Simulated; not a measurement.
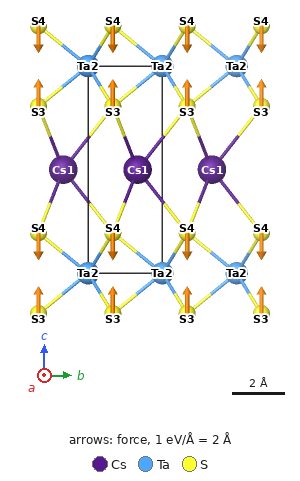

Starting geometry of a crystal of CsTaS₂ (a generated structure, set up in P-6m2) (coarse preliminary run) with the computed forces as orange arrows. Style: ball-and-stick. Shown: the cell of the calculation, repeated 1 × 2 × 1 with one cell outlined, along the a axis.

Computed with DFT PBE, scalar-relativistic, plane waves, PAW. Settings: plane-wave cutoff 420 eV; k-point mesh 6 × 6 × 2; occupations gaussian; smearing width 0.1 eV; no spin polarisation; cell and atoms relaxed; force threshold 0.04 eV/Å; at most 70 steps.

Q: What follows when this structure is relaxed?

A: It isn't relaxed: the largest force vector, on S atoms, is 0.53 eV/Å. The atoms end up moving mostly along the starting forces (cosine between the two patterns 1.00). The largest moves relative to the cell, 0.11 Å, are those of S3 and S4. S4 goes along −c. Cs and Ta stay in place. Cell: a = b 3.314 → 3.541 Å (+6.8 %), c 7.999 → 8.275 Å (+3.4 %). Volume +18.1 %. Near-neighbour distances that change, for instance: Cs1–S3 3.102 → 3.335 Å, Cs1–Cs1 3.314 → 3.541 Å, Ta2–Ta2 3.314 → 3.541 Å, Ta2–S3 2.467 → 2.537 Å. Bond angles that change, for instance: S3–Ta2–S4 78.3° → 72.6°, S3–Ta2–S3 84.4° → 88.5°, Ta2–S3–Ta2 84.4° → 88.5°. The space group stays P-6m2 (No. 187). After 3 accepted moves (4 points after the start) the energy has fallen by 172 meV per atom. Largest force component: 0.53 eV/Å at the start, 0.001 eV/Å at the end. Pressure: 16.19 GPa at the start and 0.10 GPa at the end. The SCF was repeated once at an unchanged geometry on a basis and grid sized afresh for the cell, which shifted the energy by 0.7 meV per atom at most.

The PBE cell relaxation behind this (4 atoms in its input) took 6.4 s on one thread of Intel Xeon 6975P-C (Granite Rapids), with a peak memory of 0.4 GiB. Command: `dft run input.yaml --threads 1 --pin off --max-ram 2560MiB --backend cpu --events-out ev --progress --plain --runs-dir out`. The host was shared, and the program was a development build.
